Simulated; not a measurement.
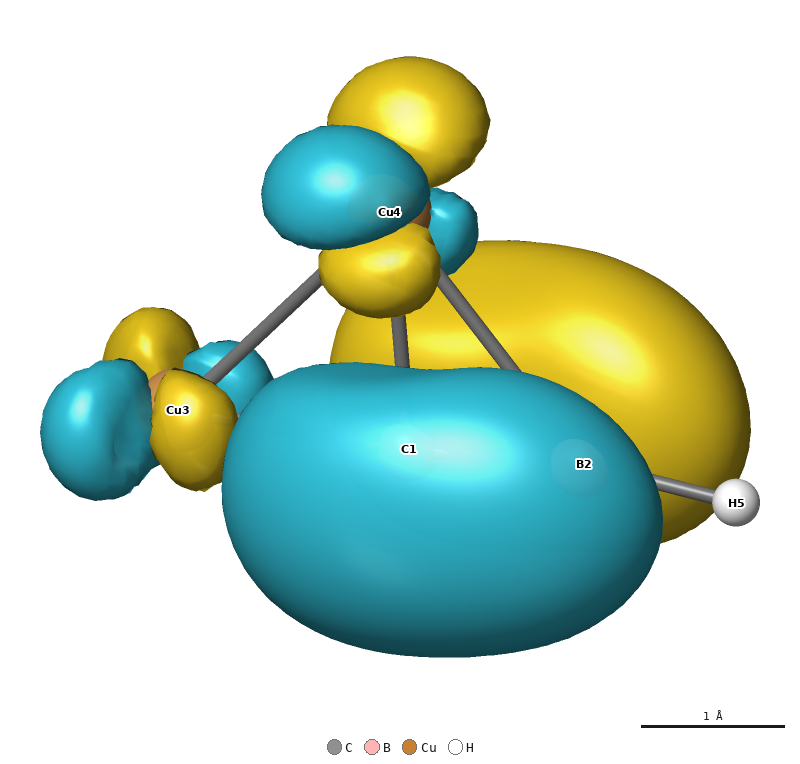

*CHBCu2. The HOMO at ±0.1 Å⁻³ᐟ² (yellow and cyan are the two phases), seen at a tilt.*

Geometry: BLYP-D3(BJ)/def2-SVP.

The calculation used an electronic-structure code, isolated molecule in a Gaussian basis; Kohn-Sham density functional theory, functional PBE0.

```xyz
5

C    -0.6830    1.8201    0.1316
B    -0.1673    0.5589    0.3795
Cu   -1.2159    3.5317   -0.1706
Cu    1.0853    2.4233    0.4114
H     0.0847   -0.5925    0.5624
```

What is the character of this orbital?

By Hirshfeld shares it lies mainly on C1 (about 40 %), B2 (about 25 %), Cu4 (about 20 %) and Cu3 (about 10 %); it changes sign across the molecular plane (π type); π-bonding across C1–B2, C1–Cu3, C1–Cu4 and B2–Cu4. Its energy is −5.49 eV.

The run behind this (5 atoms in its input) took 7.8 s on 2 threads of Arm Neoverse V1. The host was shared with other jobs. The program was a development build.
